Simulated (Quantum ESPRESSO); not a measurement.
# Angle-resolved view of an H-terminated C(111) film of 18 planes, part 2 of 3

Wanted: the bands by layer, the work function or ionisation potential, and valence spectra of an H-terminated C(111) film of 18 planes.

Quantum ESPRESSO 7.5; DFT, PBEsol, plane waves, ultrasoft GBRV pseudopotentials, scalar-relativistic.

So far, gap on the k-mesh (eV): step 2 (relaxation) 2.66.

## (3) Self-consistent run

The self-consistent run comes first.

File scf.in:

```
&control
  calculation = 'scf'
  prefix = 'pes'
  outdir = './tmp'
  pseudo_dir = './pp'
  tprnfor = .true.
/
&system
  ibrav = 0
  nat = 20
  ntyp = 2
  ecutwfc = 40.0
  ecutrho = 200.0
  occupations = 'smearing'
  nbnd = 53
  smearing = 'fd'
  degauss = 0.00147
/
&electrons
  conv_thr = 1.2e-07
  mixing_beta = 0.3
  electron_maxstep = 120
  mixing_mode = 'local-TF'
/
ATOMIC_SPECIES
H 1.0080 h_pbesol_v1.4.uspp.F.UPF
C 12.0110 c_pbesol_v1.2.uspp.F.UPF
CELL_PARAMETERS angstrom
 2.522250140 0.000000000 0.000000000
 1.261125070 2.184331680 0.000000000
 0.000000000 0.000000000 33.210122010
ATOMIC_POSITIONS crystal
H 0.000000000 0.000000000 0.788072980
C 0.000000000 0.000000000 0.754399040
C 0.666666670 0.666666670 0.739838020
C 0.666666670 0.666666670 0.693279920
C 0.333333330 0.333333330 0.677894860
C 0.333333330 0.333333330 0.631547330
C 0.000000000 0.000000000 0.616122150
C 0.000000000 0.000000000 0.569762910
C 0.666666670 0.666666670 0.554260040
C 0.666666670 0.666666670 0.507751430
C 0.333333330 0.333333330 0.492248570
C 0.333333330 0.333333330 0.445739960
C 0.000000000 0.000000000 0.430237090
C 0.000000000 0.000000000 0.383877850
C 0.666666670 0.666666670 0.368452670
C 0.666666670 0.666666670 0.322105140
C 0.333333330 0.333333330 0.306720080
C 0.333333330 0.333333330 0.260161980
C 0.000000000 0.000000000 0.245600960
H 0.000000000 0.000000000 0.211927020
K_POINTS automatic
12 12 1 0 0 0
```

On the command line:

```
$ OMP_NUM_THREADS=1 mpirun -n 4 pw.x -nk 4 -in scf.in > scf.out
```

What it wrote:

```text
[banner, memory and clock lines left out]
Program PWSCF v.7.5 starts

          URL

     Message from routine setup:
     using ibrav=0 with symmetry is DISCOURAGED, use correct ibrav instead

     G-vector sticks info

     bravais-lattice index     =            0
     lattice parameter (alat)  =       4.7664  a.u.
     unit-cell volume          =    1234.7351 (a.u.)^3
     number of atoms/cell      =           20
     number of atomic types    =            2
     number of electrons       =        74.00
     number of Kohn-Sham states=           53
     kinetic-energy cutoff     =      40.0000  Ry
     charge density cutoff     =     200.0000  Ry
     scf convergence threshold =      1.2E-07
     mixing beta               =       0.3000
     number of iterations used =            8  local-TF  mixing
     Exchange-correlation= SLA  PW   PSX  PSC
                           (   1   4  10   8   0   0   0)

     celldm(1)=   4.766362  celldm(2)=   0.000000  celldm(3)=   0.000000
     celldm(4)=   0.000000  celldm(5)=   0.000000  celldm(6)=   0.000000

     crystal axes: (cart. coord. in units of alat)
               a(1) = (   1.000000   0.000000   0.000000 )
               a(2) = (   0.500000   0.866025   0.000000 )
               a(3) = (   0.000000   0.000000  13.166863 )

     reciprocal axes: (cart. coord. in units 2 pi/alat)
               b(1) = (  1.000000 -0.577351  0.000000 )
               b(2) = (  0.000000  1.154701  0.000000 )
               b(3) = (  0.000000  0.000000  0.075948 )

     PseudoPot. # 1 for H  read from file:
     ./pp/h_pbesol_v1.4.uspp.F.UPF
     Pseudo is Ultrasoft, Zval =  1.0
     Generated by new atomic code, or converted to UPF format
     Using radial grid of  615 points,  2 beta functions with:
                l(1) =   0
                l(2) =   0
     Q(r) pseudized with  8 coefficients,  rinner =    0.700

     PseudoPot. # 2 for C  read from file:
     ./pp/c_pbesol_v1.2.uspp.F.UPF
     Pseudo is Ultrasoft + core correction, Zval =  4.0
     Generated by new atomic code, or converted to UPF format
     Using radial grid of  721 points,  4 beta functions with:
                l(1) =   0
                l(2) =   0
                l(3) =   1
                l(4) =   1
     Q(r) pseudized with  8 coefficients,  rinner =    1.100   1.100   1.100

     atomic species   valence    mass     pseudopotential
     H                 1.00     1.00800     H ( 1.00)
     C                 4.00    12.01100     C ( 1.00)

     12 Sym. Ops., with inversion, found

   Cartesian axes

     site n.     atom                  positions (alat units)
         1        H      tau(   1) = (   0.0000000   0.0000000  10.3764490  )
         2        C      tau(   2) = (   0.0000000   0.0000000   9.9330688  )
         3        C      tau(   3) = (   1.0000000   0.5773500   9.7413458  )
         4        C      tau(   4) = (   1.0000000   0.5773500   9.1283217  )
         5        C      tau(   5) = (   0.5000000   0.2886750   8.9257487  )
         6        C      tau(   6) = (   0.5000000   0.2886750   8.3154972  )
         7        C      tau(   7) = (   0.0000000   0.0000000   8.1123959  )
         8        C      tau(   8) = (   0.0000000   0.0000000   7.5019902  )
         9        C      tau(   9) = (   1.0000000   0.5773500   7.2978660  )
        10        C      tau(  10) = (   1.0000000   0.5773500   6.6854935  )
        11        C      tau(  11) = (   0.5000000   0.2886750   6.4813695  )
        12        C      tau(  12) = (   0.5000000   0.2886750   5.8689970  )
        13        C      tau(  13) = (   0.0000000   0.0000000   5.6648728  )
        14        C      tau(  14) = (   0.0000000   0.0000000   5.0544671  )
        15        C      tau(  15) = (   1.0000000   0.5773500   4.8513658  )
        16        C      tau(  16) = (   1.0000000   0.5773500   4.2411142  )
        17        C      tau(  17) = (   0.5000000   0.2886750   4.0385413  )
        18        C      tau(  18) = (   0.5000000   0.2886750   3.4255171  )
        19        C      tau(  19) = (   0.0000000   0.0000000   3.2337942  )
        20        H      tau(  20) = (   0.0000000   0.0000000   2.7904140  )

     number of k points=    19  Fermi-Dirac smearing, width (Ry)=  0.0015
                       cart. coord. in units 2pi/alat
        k(    1) = (   0.0000000   0.0000000   0.0000000), wk =   0.0138889
        k(    2) = (   0.0000000   0.0962251   0.0000000), wk =   0.0833333
        k(    3) = (   0.0000000   0.1924502   0.0000000), wk =   0.0833333
        k(    4) = (   0.0000000   0.2886753   0.0000000), wk =   0.0833333
        k(    5) = (   0.0000000   0.3849004   0.0000000), wk =   0.0833333
        k(    6) = (   0.0000000   0.4811254   0.0000000), wk =   0.0833333
        k(    7) = (   0.0000000  -0.5773505   0.0000000), wk =   0.0416667
        k(    8) = (   0.0833333   0.1443376   0.0000000), wk =   0.0833333
        k(    9) = (   0.0833333   0.2405627   0.0000000), wk =   0.1666667
        k(   10) = (   0.0833333   0.3367878   0.0000000), wk =   0.1666667
        k(   11) = (   0.0833333   0.4330129   0.0000000), wk =   0.1666667
        k(   12) = (   0.0833333  -0.6254631   0.0000000), wk =   0.1666667
        k(   13) = (   0.1666667   0.2886753   0.0000000), wk =   0.0833333
        k(   14) = (   0.1666667   0.3849004   0.0000000), wk =   0.1666667
        k(   15) = (   0.1666667  -0.6735756   0.0000000), wk =   0.1666667
        k(   16) = (   0.1666667  -0.5773505   0.0000000), wk =   0.0833333
        k(   17) = (   0.2500000  -0.7216882   0.0000000), wk =   0.0833333
        k(   18) = (   0.2500000  -0.6254631   0.0000000), wk =   0.1666667
        k(   19) = (   0.3333333  -0.5773505   0.0000000), wk =   0.0277778

     Dense  grid:    59179 G-vectors     FFT dimensions: (  24,  24, 288)

     Smooth grid:    42421 G-vectors     FFT dimensions: (  20,  20, 256)

     Initial potential from superposition of free atoms

     starting charge      73.9992, renormalised to      74.0000

     negative rho (up, down):  3.183E-04 0.000E+00
     Starting wfcs are   74 randomized atomic wfcs

     per-process dynamical memory:    79.3 Mb

     Self-consistent Calculation

     iteration #  1     ecut=    40.00 Ry     beta= 0.30
     Davidson diagonalization with overlap
     ethr =  1.00E-02,  avg # of iterations =  2.7

     negative rho (up, down):  6.296E-07 0.000E+00

     total energy              =    -209.18488164 Ry
     estimated scf accuracy    <       1.31097782 Ry

     iteration #  2     ecut=    40.00 Ry     beta= 0.30
     Davidson diagonalization with overlap
[...]
total energy              =    -208.86321122 Ry
     estimated scf accuracy    <       0.00000769 Ry

     iteration # 22     ecut=    40.00 Ry     beta= 0.30
     Davidson diagonalization with overlap
     ethr =  1.04E-08,  avg # of iterations =  2.7

     negative rho (up, down):  2.368E-04 0.000E+00

     total energy              =    -208.86321162 Ry
     estimated scf accuracy    <       0.00000285 Ry

     iteration # 23     ecut=    40.00 Ry     beta= 0.30
     Davidson diagonalization with overlap
     ethr =  3.84E-09,  avg # of iterations =  5.8

     negative rho (up, down):  2.043E-04 0.000E+00

     total energy              =    -208.86321139 Ry
     estimated scf accuracy    <       0.00000109 Ry

     iteration # 24     ecut=    40.00 Ry     beta= 0.30
     Davidson diagonalization with overlap
     ethr =  1.47E-09,  avg # of iterations =  1.3

     negative rho (up, down):  1.565E-04 0.000E+00

     total energy              =    -208.86321127 Ry
     estimated scf accuracy    <       0.00000052 Ry

     iteration # 25     ecut=    40.00 Ry     beta= 0.30
     Davidson diagonalization with overlap
     ethr =  7.05E-10,  avg # of iterations =  2.0

     negative rho (up, down):  1.384E-04 0.000E+00

     End of self-consistent calculation

          k = 0.0000 0.0000 0.0000 (  5287 PWs)   bands (ev):

   -15.3324 -15.1264 -14.7384 -14.2243 -13.5658 -12.7709 -11.8699 -10.8860
    -9.9800  -7.0203  -6.0553  -4.7106  -3.2132  -1.6018   0.0595   1.7003
     3.2562   3.3396   3.3396   3.4636   3.4636   3.7075   3.7075   4.0176
     4.0176   4.4002   4.4002   4.6183   4.8418   4.8418   5.2953   5.2953
     5.6756   5.7119   5.7119   6.0158   6.0158   8.6776   8.7402   9.6267
    10.5867  11.7290  11.8091  11.8091  12.0372  12.2212  12.2212  12.7852
    12.7852  12.9103  13.0303  13.3475  13.3475

          k = 0.0000 0.0962 0.0000 (  5273 PWs)   bands (ev):

   -15.1612 -14.9557 -14.5683 -14.0552 -13.3981 -12.6050 -11.7066 -10.7264
    -9.8255  -6.8632  -5.9051  -4.5707  -3.0872  -1.4951   0.1384   1.7358
     2.4681   2.6063   2.8715   2.9378   3.0760   3.1833   3.2404   3.3429
     3.6500   3.6806   4.0632   4.0932   4.4466   4.5625   4.6590   4.9570
     5.0376   5.2671   5.4682   5.5693   5.7774   8.8373   8.8951   9.8119
    10.7670  11.6115  11.9053  12.1651  12.2016  12.5809  12.6009  12.7059
    13.1321  13.1561  13.3491  13.5378  13.6937

          k = 0.0000 0.1925 0.0000 (  5250 PWs)   bands (ev):

   -14.6496 -14.4451 -14.0597 -13.5497 -12.8970 -12.1099 -11.2197 -10.2509
    -9.3648  -6.4054  -5.4689  -4.1687  -2.7343  -1.2165   0.2397   0.4606
     0.6687   0.9313   1.2027   1.6928   1.9556   2.0748   2.2296   2.2334
     2.5248   2.7686   2.8991   3.2325   3.2681   3.3538   3.6233   3.8658
[...]
13.4712  13.6145  13.7258  13.9385  14.0433

          k = 0.0000 0.2887 0.0000 (  5250 PWs)   bands (ev):

[...]
13.8398  13.8973  14.3112  14.4218  14.4682

          k = 0.0000 0.3849 0.0000 (  5266 PWs)   bands (ev):

[...]
13.7712  14.0989  14.1752  14.4552  14.5476

          k = 0.0000 0.4811 0.0000 (  5292 PWs)   bands (ev):

[...]
13.9650  14.1681  14.4575  14.6876  14.7367

          k = 0.0000-0.5774 0.0000 (  5296 PWs)   bands (ev):

[...]
14.0383  14.2147  14.3500  14.4412  14.7416

          k = 0.0833 0.1443 0.0000 (  5255 PWs)   bands (ev):

[...]
13.4792  13.6096  13.6656  14.0180  14.1419

          k = 0.0833 0.2406 0.0000 (  5235 PWs)   bands (ev):

[...]
13.6937  14.0569  14.3029  14.5025  14.5144

          k = 0.0833 0.3368 0.0000 (  5266 PWs)   bands (ev):

[...]
14.0849  14.2102  14.4316  14.7506  14.9558

          k = 0.0833 0.4330 0.0000 (  5287 PWs)   bands (ev):

[...]
14.0109  14.1872  14.3050  14.5475  14.8791

          k = 0.0833-0.6255 0.0000 (  5294 PWs)   bands (ev):

[...]
14.1703  14.3186  14.6217  14.6886  14.8284

          k = 0.1667 0.2887 0.0000 (  5273 PWs)   bands (ev):

[...]
14.4128  14.7226  14.9793  15.1406  15.3131

          k = 0.1667 0.3849 0.0000 (  5266 PWs)   bands (ev):

[...]
14.7589  14.8852  15.0073  15.1764  15.3280

          k = 0.1667-0.6736 0.0000 (  5288 PWs)   bands (ev):

[...]
14.6604  14.8399  15.1034  15.1130  15.4603

          k = 0.1667-0.5774 0.0000 (  5284 PWs)   bands (ev):

[...]
14.7011  14.8733  15.0357  15.0433  15.2898

          k = 0.2500-0.7217 0.0000 (  5269 PWs)   bands (ev):

[...]
15.3207  15.5588  15.7371  15.9709  16.4184

          k = 0.2500-0.6255 0.0000 (  5300 PWs)   bands (ev):

[...]
0.9844   1.3950   1.5055   1.7640   2.1259  11.9387  12.4212  12.7944
    12.9698  13.3589  13.5639  13.8135  14.0749  14.6216  15.1709  15.3831
    15.4535  16.0084  16.5049  16.6750  16.8109

          k = 0.3333-0.5774 0.0000 (  5265 PWs)   bands (ev):

    -7.9211  -7.9171  -7.9171  -7.8545  -7.8545  -7.8543  -7.7835  -7.7835
    -6.5232  -6.5178  -5.5257  -5.5257  -5.4496  -5.1982  -5.1982  -5.0559
    -4.8010  -4.8010  -3.2114  -3.1610  -3.1610  -2.7188  -2.5868  -2.5868
    -2.0722  -1.9826  -1.9826   0.1998   0.3359   0.3359   0.5786   0.8164
     0.8164   1.0717   1.2544   1.2544   1.3448  12.4837  12.4837  12.6592
    12.9982  12.9982  13.3633  13.9023  13.9023  14.1821  15.4296  15.4296
    15.8302  16.3560  16.7495  16.7495  17.6711

     the Fermi energy is     7.4325 ev

!    total energy              =    -208.86321137 Ry
     estimated scf accuracy    <       0.00000004 Ry
     smearing contrib. (-TS)   =       0.00000000 Ry
     internal energy E=F+TS    =    -208.86321137 Ry

     The total energy is F=E-TS. E is the sum of the following terms:
     one-electron contribution =   -6647.57999584 Ry
     hartree contribution      =    3358.89625990 Ry
     xc contribution           =     -67.27045622 Ry
     ewald contribution        =    3147.09098080 Ry

     convergence has been achieved in  25 iterations

     negative rho (up, down):  1.384E-04 0.000E+00

     Forces acting on atoms (cartesian axes, Ry/au):

     atom    1 type  1   force =     0.00000000   -0.00000000   -0.00036702
     atom    2 type  2   force =     0.00000000   -0.00000000    0.00079728
     atom    3 type  2   force =     0.00000000   -0.00000000    0.00005025
     atom    4 type  2   force =     0.00000000   -0.00000000    0.00047220
     atom    5 type  2   force =     0.00000000   -0.00000000   -0.00019111
     atom    6 type  2   force =    -0.00000000   -0.00000000   -0.00056473
     atom    7 type  2   force =     0.00000000   -0.00000000   -0.00079988
     atom    8 type  2   force =     0.00000000    0.00000000   -0.00397236
     atom    9 type  2   force =     0.00000000    0.00000000   -0.00126055
     atom   10 type  2   force =     0.00000000    0.00000000    0.00005412
     atom   11 type  2   force =     0.00000000    0.00000000   -0.00005412
     atom   12 type  2   force =     0.00000000    0.00000000    0.00126055
     atom   13 type  2   force =     0.00000000    0.00000000    0.00397236
     atom   14 type  2   force =     0.00000000    0.00000000    0.00079988
     atom   15 type  2   force =     0.00000000    0.00000000    0.00056473
     atom   16 type  2   force =     0.00000000   -0.00000000    0.00019111
     atom   17 type  2   force =     0.00000000    0.00000000   -0.00047220
     atom   18 type  2   force =     0.00000000    0.00000000   -0.00005025
     atom   19 type  2   force =     0.00000000    0.00000000   -0.00079728
     atom   20 type  1   force =     0.00000000    0.00000000    0.00036702

     Total force =     0.006223     Total SCF correction =     0.000379

     XML data file, charge density, pseudopotentials, collected wavefunctions

                                        0.00s GPU  (     794 calls)
```

It took 31 s on 4 MPI ranks of AMD EPYC 9B45 (Zen 5), shared host; 2 min of CPU time.

Numbers from this step:

| Item | Value |
| --- | --- |
| gap on the k-mesh | 2.662 eV |

## (4) Planar potential and vacuum level

pp.x writes the bare plus Hartree potential and average.x takes its planar mean, whose flat part in the vacuum is the vacuum level.

File pp.in:

```
&inputpp
  prefix = 'pes'
  outdir = './tmp'
  filplot = 'v.dat'
  plot_num = 11
/
```

File average.in:

```
1
v.dat
1.0
400
3
3.779
```

On the command line:

```
$ OMP_NUM_THREADS=1 pp.x -in pp.in > pp.out
$ OMP_NUM_THREADS=1 average.x < average.in > average.out
```

What it wrote:

```text
[banner, memory and clock lines left out]
Program POST-PROC v.7.5 starts

          URL

     ./tmp/pes.save/

     IMPORTANT: XC functional enforced from input :
     Exchange-correlation= PBESOL
                           (   1   4  10   8   0   0   0)
     Any further DFT definition will be discarded
     Please, verify this is what you really want

     G-vector sticks info

     negative rho (up, down):  1.384E-04 0.000E+00

     Calling punch_plot, plot_num =  11
     Writing data to file  v.dat
     Message from routine chdens:
     namelist plot not found or invalid, exiting
```

Elapsed: 2.5 s, on 1 MPI rank.

This step gave:

```yaml
ionisation_potential_upper_face: 3.472 eV
upper_vacuum_level_less_the_lowest_empty_level_kohn_sham_affinity: 0.8097 eV
ionisation_potential_lower_face: 3.472 eV
```

The planar mean, electrostatic potential oscillates, so the rows of the table below give means over windows of 2.08 Å about each position, cut where the curve ends. Its maxima inside the range that stand out by 2 % of the span (Å: eV): 9.4: -1.37, 11.5: -1.37, 13.5: -1.37, 15.6: -1.34, 17.6: -1.34, 19.7: -1.37, 21.8: -1.37, 23.8: -1.37. Its minima: 8.4: -20.7, 10.5: -20.2, 12.5: -20.1, 14.5: -20.1, 16.6: -20.1, 18.7: -20.1, 20.8: -20.1, 22.7: -20.2, 24.8: -20.7.

From the valence-band maximum. Planar mean, electrostatic potential against z; means over each step:

```
z (Å)  planar mean, electrostatic potential (eV)
 1.04                                       3.47
 3.12                                       3.47
 5.20                                       3.38
 7.28                                      -3.89
 9.36                                      -11.1
11.44                                      -11.0
13.52                                      -11.0
15.60                                      -10.9
17.68                                      -10.9
19.76                                      -11.0
21.84                                      -11.0
23.92                                      -11.1
26.00                                      -3.12
28.08                                       3.40
30.16                                       3.47
32.24                                       3.47
```

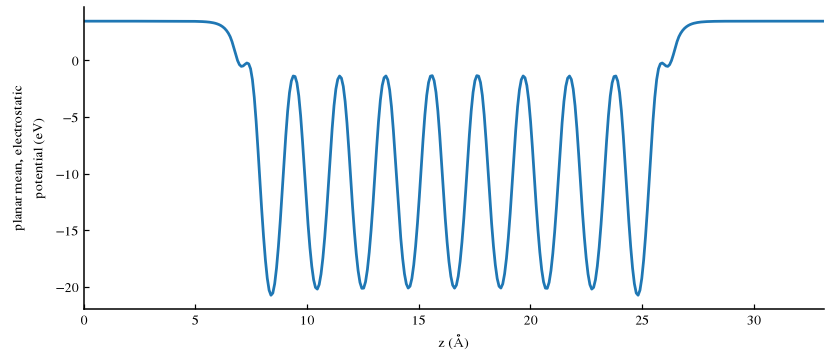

Planar mean, electrostatic potential, plotted against z.

(Continued in part 3 of 3.)

[Logs are printed without paths, hosts, clocks, repeated set-up lines and the standing remarks that a program may print on its own settings, such as how far it seeks lower states.]

[Hosts, paths, dates, database ids (printed as entryN), source tags and the programs' standing remarks are cut or masked in the printed files.]

[Maps of the electrostatic potential energy from the unnamed code leave out the sawtooth potential of an applied field or a dipole correction, so their vacuum need not be flat; work functions include it.]
